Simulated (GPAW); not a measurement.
# Magnetic state of Fe2 W1 Fe2 001 from several starts

Does Fe2 W1 Fe2 001 prefer parallel or opposed moments, or none?

Calculated with GPAW 26.7.0; PBE; plane waves with GPAW's PAW setups, scalar-relativistic.

### Step 1. The structure

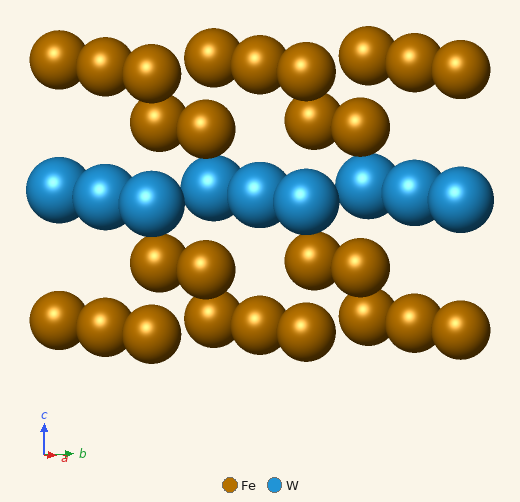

The starting structure, seen from the side, with the c axis up (iron orange, tungsten blue). 2×2×1 cells are drawn. Some periodic images of atoms are drawn too.

The cell holds 5 atoms: 4 Fe and 1 W. Its edges and angles: a = 3.165 Å, b = 3.165 Å, c = 17.116 Å, α = 90.0°, β = 90.0°, γ = 90.0°. ideal sites on the substrate's mesh, layer spacings from atomic volumes, unrelaxed, 12 A of vacuum. Vacuum lies along c.

### Step 2. Start 1: ferro ++++

The parallel start comes first: it fits the smallest cell, keeps the most symmetry and shows whether parallel moments form.

The input, order1.py:

```python
import json
import numpy as np
from ase import Atoms
from ase.parallel import paropen, parprint
from gpaw import GPAW

atoms = Atoms(['Fe', 'Fe', 'W', 'Fe', 'Fe'],
    cell=[[3.165, 0.0, 0.0],
         [0.0, 3.165, 0.0],
         [0.0, 0.0, 17.116187]],
    scaled_positions=[[0.0, 0.0, 0.350545],
         [0.5, 0.5, 0.419367],
         [0.0, 0.0, 0.5],
         [0.5, 0.5, 0.580633],
         [0.0, 0.0, 0.649455]],
    pbc=True,
    magmoms=[2.6, 2.6, 0.0, 2.6, 2.6])
atoms.calc = GPAW(mode={'name': 'pw', 'ecut': 450},
    xc='PBE',
    kpts={'size': (20, 20, 1), 'gamma': True},
    occupations={'name': 'fermi-dirac', 'width': 0.05},
    convergence={'density': 1e-05, 'energy': 1e-05},
    maxiter=200,
    mixer={'name': 'pulay', 'beta': 0.03, 'nmaxold': 8, 'weight': 100},
    symmetry={'tolerance': 1e-4},
    txt='order1.txt')
e = atoms.get_potential_energy(force_consistent=True)
res = {'free_energy': e, 'energy_sigma0': atoms.get_potential_energy(), 'fermi_energy': atoms.calc.get_fermi_level()}
res['moments'] = atoms.get_magnetic_moments().tolist()
res['total'] = atoms.get_magnetic_moment()
parprint('site moments (muB):', np.round(res['moments'], 3))
parprint(f"total moment: {res['total']:.3f} muB")
parprint(f'free energy: {e:.6f} eV')
atoms.calc.write('order1.gpw')
with paropen('results.json', 'w') as f:
    json.dump(res, f)
```

Launch:

```bash
OMP_NUM_THREADS=1 mpirun -n 4 gpaw python order1.py > order1.log
```

Numbers of over 12 decimals in the logs are rounded to 6 here.

The program printed:

```text
site moments (muB): [ 2.819  1.925 -0.421  1.925  2.819]
total moment: 9.138 muB
free energy: -43.920583 eV

--- order1.txt ---
Input parameters:
  mode=PW(ecut=450),
  convergence={'density': 1e-05, 'energy': 1e-05},
  kpts=MonkhorstPack(size=(20, 20, 1), gamma=True),
  maxiter=200,
  mixer=Pulay(name='pulay', nmaxold=8, beta=0.03, weight=100, sigma=0.015, g_ss=None),
  occupations=Occupations(name='fermi-dirac', width=0.05),
  symmetry=Symmetry(tolerance=0.0001),
  xc=XC(name='PBE')

Diagonalizing LCAO Hamiltonian
Converting LCAO to pw mode
   .-------.
  /|       |
 * |       |
 | |       |
 | |       |
 | |       |
 | |       |
 | |       |
 | |       |
 Fe|       |
 | |  Fe   |
 | |       |
 W |       |
 | |  Fe   |
 | |       |
 | |       |
 Fe|       |
 | |       |
 | |       |
 | |       |
 | |       |
 | .-------.
 |/       /
 *-------*

Atoms  # Å, Bohr magnetons
|   | symbol |        x |        y |         z |    initial magnetic moments |
|---|--------|----------|----------|-----------|-----------------------------|
| 0 |     Fe | 0.000000 | 0.000000 |  5.999994 | ( 0.0000,  0.0000,  2.6000) |
| 1 |     Fe | 1.582500 | 1.582500 |  7.177964 | ( 0.0000,  0.0000,  2.6000) |
| 2 |      W | 0.000000 | 0.000000 |  8.558094 | ( 0.0000,  0.0000,  0.0000) |
| 3 |     Fe | 1.582500 | 1.582500 |  9.938223 | ( 0.0000,  0.0000,  2.6000) |
| 4 |     Fe | 0.000000 | 0.000000 | 11.116193 | ( 0.0000,  0.0000,  2.6000) |

Unit cell  # Å
| periodic |        x |        y |         z |   lengths |    angles |
|----------|----------|----------|-----------|-----------|-----------|
|      yes | 3.165000 | 0.000000 |  0.000000 |  3.165000 | 90.000000 |
|      yes | 0.000000 | 3.165000 |  0.000000 |  3.165000 | 90.000000 |
|      yes | 0.000000 | 0.000000 | 17.116187 | 17.116187 | 90.000000 |

Number of symmetries: 16

BZ-sampling:
  Number of BZ points: 400
  Number of IBZ points: 66

  Monkhorst-Pack size: [20, 20, 1]
  Monkhorst-Pack shift: [0.025, 0.025, 0.0]

K-points  # in reciprocal-cell coordinates
|     |                                coordinates |     weight |
|-----|--------------------------------------------|------------|
|   0 | ( -0.00000000,  -0.00000000,   0.00000000) | 0.00250000 |
|   1 | (  0.05000000,  -0.00000000,   0.00000000) | 0.01000000 |
|   2 | (  0.05000000,   0.05000000,   0.00000000) | 0.01000000 |
|   3 | (  0.10000000,  -0.00000000,   0.00000000) | 0.01000000 |
|   4 | (  0.10000000,   0.05000000,   0.00000000) | 0.02000000 |
|   5 | (  0.10000000,   0.10000000,   0.00000000) | 0.01000000 |
|   6 | (  0.15000000,  -0.00000000,   0.00000000) | 0.01000000 |
|   7 | (  0.15000000,   0.05000000,   0.00000000) | 0.02000000 |
|   8 | (  0.15000000,   0.10000000,   0.00000000) | 0.02000000 |
|   9 | (  0.15000000,   0.15000000,   0.00000000) | 0.01000000 |
| ... |                                            |            |
|  65 | (  0.50000000,   0.50000000,   0.00000000) | 0.00250000 |

Plane wave coefficients: 3795
Cutoff: 450.000000 eV

Spin-components: 2 (collinear spins)
Bands:           38
Projectors:      30
Spin-degeneracy: 1
Datatype:        complex128

Parallelization:
  kpt:    4
  domain: 1
  band:   1

Density:
  Valence electrons: 46.0
  Components: 2
  Grid points: [16 16 84]
  Charge: 0.0  # |e|

Potential:
  Grid points: [16 16 84]

species:
  Fe:
    name:    Iron
    Z:       26.0
    valence: 8
    core:    18
    charge:  0.0  # [|e|]
    compensation charges:
      type: gauss
      rc: 0.33  # [Å]
      lmax: 2
    cutoffs:
      filter: 2.06  # [Å]
      core: 2.67  # [Å]
    projectors
    | kind |    occ | energy [eV] | rcut [Å] |
    |------|--------|-------------|----------|
    |   4s |  2.000 |      -5.291 |    1.164 |
    |   4p |  0.000 |      -1.326 |    1.058 |
    |   3d |  6.000 |      -7.505 |    1.058 |
    |    s |        |      21.920 |    1.164 |
    |    p |        |      25.885 |    1.058 |
    |    d |        |      19.706 |    1.058 |

    Using partial waves for Fe as LCAO basis

  W:
    name:    Tungsten
    Z:       74.0
    valence: 14
    core:    60
    charge:  0.0  # [|e|]
    compensation charges:
      type: gauss
      rc: 0.40  # [Å]
      lmax: 2
    cutoffs:
      filter: 2.36  # [Å]
      core: 3.02  # [Å]
    projectors
    | kind |    occ | energy [eV] | rcut [Å] |
    |------|--------|-------------|----------|
    |   5s |  2.000 |     -78.830 |    1.344 |
    |   6s |  2.000 |      -5.697 |    1.344 |
    |   5p |  6.000 |     -43.233 |    1.355 |
    |   6p |  0.000 |      -1.367 |    1.355 |
    |   5d |  4.000 |      -4.494 |    1.228 |
    |    d |        |      22.717 |    1.228 |

    Using partial waves for W as LCAO basis

Reference energy: -577249.490055  # eV

eigensolver:
  PPCG
  Converge bands: occupied
  niter=2

density mixing:
  Pulay-Mixer
  Linear mixing parameters: 0.03
  Old densities: 8
  Fourier metric: weight=100, sigma=0.015

occupation numbers:
  Fermi-Dirac:
    width: 0.0500  # eV

poisson solver:
  ecut: 3600.000000  # eV

xc functional:
  name: PBE with 2 nearest neighbor stencil

convergence criteria:
- Maximum integral of absolute [dens]ity change: 1e-05 electrons / valence electron
- Maximum [total energy] change in last 3 cyles: 1e-05 eV / valence electron
- Maximum integral of absolute [eigenst]ate change: 4e-08 eV^2 / valence electron
maximum number of iterations: 200

SCF iterations
|iter     |      energy | eigst |  dens |  magmom |
|---------|-------------|-------|-------|---------|
|iter:   1|       0s |  -45.757659 | +0.26 |       | +10.4167|
|iter:   2|       3s |  -45.214849 | -1.48 | -0.80 | +10.3777|
|iter:   3|       7s |  -44.781643 | -2.20 | -0.87 | +10.3228|
|iter:   4|      10s |  -43.826182 | -1.29 | -0.92 | +10.1118|
|iter:   5|      13s |  -43.614024 | -1.65 | -1.07 |  +9.9871|
|iter:   6|      17s |  -43.657920 | -2.73 | -1.17 | +10.0328|
|iter:   7|      20s |  -43.690896 | -2.23 | -1.12 |  +9.8753|
|iter:   8|      23s |  -43.739341 | -1.62 | -1.24 |  +9.6562|
|iter:   9|      27s |  -43.758836 | -2.85 | -1.43 |  +9.6341|
|iter:  10|      30s |  -43.799315 | -2.55 | -1.44 |  +9.5373|
[... 29 iterations left out ...]
|iter:  40|     123s |  -43.899761c| -7.80c| -4.34 |  +9.1380|
|iter:  41|     124s |  -43.899761c| -8.22c| -4.58 |  +9.1378|
|iter:  42|     126s |  -43.899762c| -8.09c| -4.64 |  +9.1376|
|iter:  43|     127s |  -43.899762c| -8.24c| -4.82 |  +9.1375|
|iter:  44|     129s |  -43.899762c| -8.97c| -4.81 |  +9.1375|
|iter:  45|     130s |  -43.899762c| -8.77c| -4.82 |  +9.1376|
|iter:  46|     132s |  -43.899762c| -9.02c| -4.88 |  +9.1376|
|iter:  47|     133s |  -43.899762c| -9.20c| -4.93 |  +9.1376|
|iter:  48|     135s |  -43.899762c| -9.14c| -4.96 |  +9.1376|
|iter:  49|     136s |  -43.899762c| -9.18c| -5.04c|  +9.1376|

Converged in 49 steps
Energy contributions relative to reference atoms: (reference = -577249.490055)

Energy contributions:
  Kinetic:          26.792504
  Coulomb:         -25.308333
  Zero:              0.501084
  External:          0.000000
  Xc:              -45.864196
  Entropy:          -0.041643
  Spinorbit:         0.000000
  ----------------------------
  Free energy:     -43.920583
  Extrapolated:    -43.899762

dipole moment: (-27.184728, -27.184728, -0.000320)  # |e|*Ang

Total magnetic moment: (0.000000, 0.000000, 9.137580)

Local magnetic moments
|        x |        y |         z |
|----------|----------|-----------|
| 0.000000 | 0.000000 |  2.819499 |  # Fe   0
| 0.000000 | 0.000000 |  1.925230 |  # Fe   1
| 0.000000 | 0.000000 | -0.420588 |  # W    2
| 0.000000 | 0.000000 |  1.925230 |  # Fe   3
| 0.000000 | 0.000000 |  2.819499 |  # Fe   4

Fermi level: 1.862
Eigenvalues  # (at kpt = [-0.000, -0.000, 0.000])
| band index |      eig [eV] | occ [0-1] |      eig [eV] | occ [0-1] |
|------------|---------------|-----------|---------------|-----------|
|          0 |       -72.085 |     1.000 |       -72.280 |     1.000 |
|        ... |               |           |               |           |
|         17 |        -0.639 |     1.000 |         1.362 |     1.000 |
|         18 |        -0.136 |     1.000 |         1.833 |     0.640 |
|         19 |        -0.008 |     1.000 |         1.833 |     0.640 |
|         20 |         0.041 |     1.000 |         1.849 |     0.566 |
|         21 |         0.054 |     1.000 |         1.907 |     0.289 |
|         22 |         0.054 |     1.000 |         2.406 |     0.000 |
|         23 |         0.139 |     1.000 |         2.406 |     0.000 |
|         24 |         0.139 |     1.000 |         2.746 |     0.000 |
|         25 |         0.770 |     1.000 |         2.831 |     0.000 |
|         26 |         1.102 |     1.000 |         3.249 |     0.000 |
|         27 |         1.684 |     0.972 |         3.346 |     0.000 |
|         28 |         2.383 |     0.000 |         3.605 |     0.000 |
|         29 |         2.754 |     0.000 |         3.904 |     0.000 |
|         30 |         2.982 |     0.000 |         3.904 |     0.000 |
|         31 |         2.982 |     0.000 |         4.131 |     0.000 |
|        ... |               |           |               |           |
|         37 |         9.474 |     0.000 |         9.818 |     0.000 |

No gap
No difference between direct/indirect transitions
```

Wall time 2.4 min (4 MPI ranks of AMD EPYC 9R14 (Zen 4), shared host); peak memory 1.2 GiB.

Spin moment in the augmentation sphere by atom:

```
atom  spin moment in the augmentation sphere (μB)
 Fe1                                         2.82
 Fe2                                         1.93
  W3                                        -0.42
 Fe4                                         1.93
 Fe5                                         2.82
```

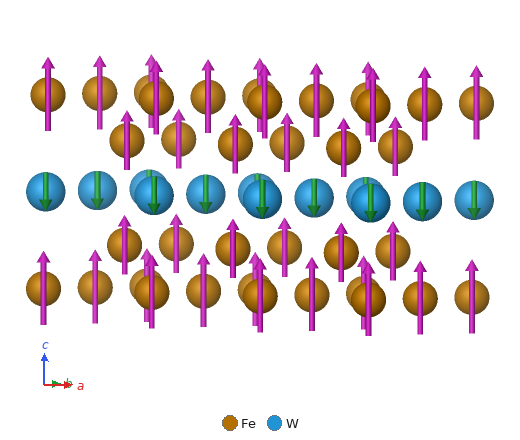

Spin moment in the augmentation sphere as arrows, the longest 2.82 μB. Up and down stand for the sign. Arrows give size and sign along the axis of quantisation, drawn up and down the page. Each arrow also spans its atom, so small moments look longer than they are. The two directions have two colours. 3×2×1 cells are drawn. Some periodic images of atoms are drawn too.

Numbers from this step:

* magnetization: 9.138 μB
* final state: ferromagnetic

After 49 cycles the largest moment stands at 2.82 μB.

### Step 3. Order 2, typed as antiferro ++--

Reversing part of the moments tests the sign of the couplings between them.

order2.py is the script of step 2 with these lines changed:

```diff
@@ -16,3 +16,3 @@
     pbc=True,
-    magmoms=[2.6, 2.6, 0.0, 2.6, 2.6])
+    magmoms=[2.6, 2.6, 0.0, -2.6, -2.6])
 atoms.calc = GPAW(mode={'name': 'pw', 'ecut': 450},
@@ -25,3 +25,3 @@
     symmetry={'tolerance': 1e-4},
-    txt='order1.txt')
+    txt='order2.txt')
 e = atoms.get_potential_energy(force_consistent=True)
@@ -33,3 +33,3 @@
 parprint(f'free energy: {e:.6f} eV')
-atoms.calc.write('order1.gpw')
+atoms.calc.write('order2.gpw')
 with paropen('results.json', 'w') as f:
```

Launch:

```bash
OMP_NUM_THREADS=1 mpirun -n 4 gpaw python order2.py > order2.log
```

The program printed:

```text
site moments (muB): [ 2.873  1.962  0.    -1.962 -2.873]
total moment: -0.000 muB
free energy: -43.922103 eV

--- order2.txt ---
Input parameters:
  mode=PW(ecut=450),
  convergence={'density': 1e-05, 'energy': 1e-05},
  kpts=MonkhorstPack(size=(20, 20, 1), gamma=True),
  maxiter=200,
  mixer=Pulay(name='pulay', nmaxold=8, beta=0.03, weight=100, sigma=0.015, g_ss=None),
  occupations=Occupations(name='fermi-dirac', width=0.05),
  symmetry=Symmetry(tolerance=0.0001),
  xc=XC(name='PBE')

Diagonalizing LCAO Hamiltonian
Converting LCAO to pw mode
   .-------.
  /|       |
 * |       |
 | |       |
 | |       |
 | |       |
 | |       |
 | |       |
 | |       |
 Fe|       |
 | |  Fe   |
 | |       |
 W |       |
 | |  Fe   |
 | |       |
 | |       |
 Fe|       |
 | |       |
 | |       |
 | |       |
 | |       |
 | .-------.
 |/       /
 *-------*

Atoms  # Å, Bohr magnetons
|   | symbol |        x |        y |         z |    initial magnetic moments |
|---|--------|----------|----------|-----------|-----------------------------|
| 0 |     Fe | 0.000000 | 0.000000 |  5.999994 | ( 0.0000,  0.0000,  2.6000) |
| 1 |     Fe | 1.582500 | 1.582500 |  7.177964 | ( 0.0000,  0.0000,  2.6000) |
| 2 |      W | 0.000000 | 0.000000 |  8.558094 | ( 0.0000,  0.0000,  0.0000) |
| 3 |     Fe | 1.582500 | 1.582500 |  9.938223 | ( 0.0000,  0.0000, -2.6000) |
| 4 |     Fe | 0.000000 | 0.000000 | 11.116193 | ( 0.0000,  0.0000, -2.6000) |

Unit cell  # Å
| periodic |        x |        y |         z |   lengths |    angles |
|----------|----------|----------|-----------|-----------|-----------|
|      yes | 3.165000 | 0.000000 |  0.000000 |  3.165000 | 90.000000 |
|      yes | 0.000000 | 3.165000 |  0.000000 |  3.165000 | 90.000000 |
|      yes | 0.000000 | 0.000000 | 17.116187 | 17.116187 | 90.000000 |

Number of symmetries: 8

BZ-sampling:
  Number of BZ points: 400
  Number of IBZ points: 66

  Monkhorst-Pack size: [20, 20, 1]
  Monkhorst-Pack shift: [0.025, 0.025, 0.0]

Plane wave coefficients: 3795
Cutoff: 450.000000 eV

Spin-components: 2 (collinear spins)
Bands:           32
Projectors:      30
Spin-degeneracy: 1
Datatype:        complex128

Parallelization:
  kpt:    4
  domain: 1
  band:   1

Density:
  Valence electrons: 46.0
  Components: 2
  Grid points: [16 16 84]
  Charge: 0.0  # |e|

Potential:
  Grid points: [16 16 84]

[... setups left out ...]
Reference energy: -577249.490055  # eV

eigensolver:
  PPCG
  Converge bands: occupied
  niter=2

density mixing:
  Pulay-Mixer
  Linear mixing parameters: 0.03
  Old densities: 8
  Fourier metric: weight=100, sigma=0.015

occupation numbers:
  Fermi-Dirac:
    width: 0.0500  # eV

poisson solver:
  ecut: 3600.000000  # eV

xc functional:
  name: PBE with 2 nearest neighbor stencil

convergence criteria:
- Maximum integral of absolute [dens]ity change: 1e-05 electrons / valence electron
- Maximum [total energy] change in last 3 cyles: 1e-05 eV / valence electron
- Maximum integral of absolute [eigenst]ate change: 4e-08 eV^2 / valence electron
maximum number of iterations: 200

SCF iterations
|iter     |      energy | eigst |  dens |  magmom |
|---------|-------------|-------|-------|---------|
|iter:   1|       0s |  -45.649796 | +0.28 |       |  +0.0000|
|iter:   2|       3s |  -45.123922 | -1.34 | -0.84 |  -0.0000|
|iter:   3|       6s |  -44.666260 | -1.81 | -0.91 |  +0.0000|
|iter:   4|       8s |  -43.779756 | -0.92 | -0.97 |  +0.0000|
|iter:   5|      11s |  -43.617033 | -1.51 | -1.12 |  +0.0000|
|iter:   6|      14s |  -43.652684 | -1.50 | -1.21 |  -0.0000|
|iter:   7|      16s |  -43.686711 | -1.66 | -1.29 |  +0.0000|
|iter:   8|      19s |  -43.719374 | -2.00 | -1.39 |  -0.0000|
|iter:   9|      22s |  -43.794158 | -2.67 | -1.46 |  +0.0000|
|iter:  10|      24s |  -43.885435 | -1.94 | -1.51 |  -0.0000|
[... 26 iterations left out ...]
|iter:  37|      94s |  -43.899947c| -7.47c| -4.32 |  -0.0000|
|iter:  38|      95s |  -43.899946c| -7.84c| -4.53 |  -0.0000|
|iter:  39|      97s |  -43.899946c| -8.00c| -4.59 |  +0.0000|
|iter:  40|      98s |  -43.899945c| -8.26c| -4.68 |  -0.0000|
|iter:  41|      99s |  -43.899945c| -8.49c| -4.73 |  -0.0000|
|iter:  42|     100s |  -43.899945c| -8.64c| -4.78 |  -0.0000|
|iter:  43|     102s |  -43.899944c| -8.67c| -4.81 |  -0.0000|
|iter:  44|     103s |  -43.899944c| -8.71c| -4.89 |  -0.0000|
|iter:  45|     104s |  -43.899943c| -8.75c| -4.98 |  -0.0000|
|iter:  46|     106s |  -43.899943c| -8.77c| -5.04c|  -0.0000|

Converged in 46 steps
Energy contributions relative to reference atoms: (reference = -577249.490055)

Energy contributions:
  Kinetic:          27.109803
  Coulomb:         -25.499831
  Zero:              0.497863
  External:          0.000000
  Xc:              -45.985618
  Entropy:          -0.044320
  Spinorbit:         0.000000
  ----------------------------
  Free energy:     -43.922103
  Extrapolated:    -43.899943

dipole moment: (-27.194328, -27.194328, -0.000320)  # |e|*Ang

Total magnetic moment: (0.000000, 0.000000, -0.000000)

Local magnetic moments
|        x |        y |         z |
|----------|----------|-----------|
| 0.000000 | 0.000000 |  2.873471 |  # Fe   0
| 0.000000 | 0.000000 |  1.962275 |  # Fe   1
| 0.000000 | 0.000000 |  0.000000 |  # W    2
| 0.000000 | 0.000000 | -1.962275 |  # Fe   3
| 0.000000 | 0.000000 | -2.873471 |  # Fe   4

Fermi level: 1.783
Eigenvalues  # (at kpt = [-0.000, -0.000, 0.000])
| band index |      eig [eV] | occ [0-1] |      eig [eV] | occ [0-1] |
|------------|---------------|-----------|---------------|-----------|
|          0 |       -72.150 |     1.000 |       -72.150 |     1.000 |
|        ... |               |           |               |           |
|         17 |        -0.013 |     1.000 |        -0.013 |     1.000 |
|         18 |         0.524 |     1.000 |         0.524 |     1.000 |
|         19 |         1.044 |     1.000 |         1.044 |     1.000 |
|         20 |         1.265 |     1.000 |         1.265 |     1.000 |
|         21 |         1.265 |     1.000 |         1.265 |     1.000 |
|         22 |         1.288 |     1.000 |         1.288 |     1.000 |
|         23 |         1.742 |     0.693 |         1.742 |     0.693 |
|         24 |         1.742 |     0.693 |         1.742 |     0.693 |
|         25 |         1.846 |     0.220 |         1.846 |     0.220 |
|         26 |         2.546 |     0.000 |         2.546 |     0.000 |
|         27 |         2.934 |     0.000 |         2.934 |     0.000 |
|         28 |         3.196 |     0.000 |         3.196 |     0.000 |
|         29 |         3.523 |     0.000 |         3.523 |     0.000 |
|         30 |         3.523 |     0.000 |         3.523 |     0.000 |
|         31 |         3.811 |     0.000 |         3.811 |     0.000 |

No gap
No difference between direct/indirect transitions
```

Wall time 1.9 min (4 MPI ranks); peak memory 1.1 GiB.

Spin moment in the augmentation sphere by atom:

```
atom  spin moment in the augmentation sphere (μB)
 Fe1                                         2.87
 Fe2                                         1.96
  W3                                         0.00
 Fe4                                        -1.96
 Fe5                                        -2.87
```

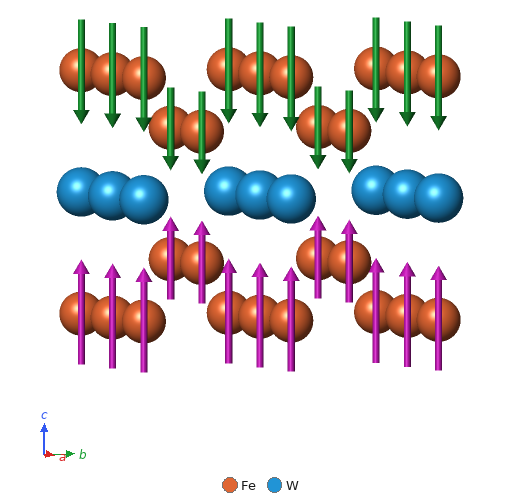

Spin moment in the augmentation sphere as arrows, the longest 2.87 μB. Up and down stand for the sign. Arrows give size and sign along the axis of quantisation, drawn up and down the page. The two directions have two colours. 2×2×1 cells are drawn. Some periodic images of atoms are drawn too.

This step gave:

```
magnetization : 0 μB
final state   : antiferromagnetic
```

It lies 0.380 meV a seeded atom under the first start, and its largest moment is 2.87 μB against 2.82 μB.

### Step 4. The states side by side

These are free energies at a smearing of 0.05 eV, so its entropy term is in the differences. They are divided by the number of seeded atoms, so that cells of unlike size compare.

Orders:

| start | final state | typed order kept | energy over the lowest (meV a seeded atom) | largest site moment (μB) | net moment (μB a primitive cell) | mesh matched | CPU time (s) |
| --- | --- | --- | --- | --- | --- | --- | --- |
| ferro ++++ | ferromagnetic | yes | 0.3799 | 2.82 | 9.138 | yes | 580.9 |
| antiferro ++-- | antiferromagnetic | yes | 0 | 2.873 | 0 | yes | 452.7 |

### Step 5. Outcome

| Property | Result |
| --- | --- |
| lowest state found | antiferromagnetic (typed antiferro ++--) |
| largest site moment | 2.87 μB |
| next state | ferromagnetic, 0.380 meV a seeded atom higher |

In words: The lowest state found is antiferromagnetic, reached from the start antiferro ++--, with moments up to 2.87 μB. The two lowest states lie so close that the mesh, the functional or spin–orbit coupling could swap them. Only 2 starts are shown; other collinear patterns, canted and longer-period orders are not.

[Logs and program files are shortened in this print: banners, set-up blocks, solver, clock and traceback lines can be left out without a mark of their own.]

[Logs are printed without paths, hosts, clocks, repeated set-up lines and the standing remarks that a program may print on its own settings, such as how far it seeks lower states.]

[Hosts, paths, dates, database ids (printed as entryN), source tags and the programs' standing remarks are cut or masked in the printed files.]

[Where a cell is said to come from a database of computed structures, the database is the Materials Project.]
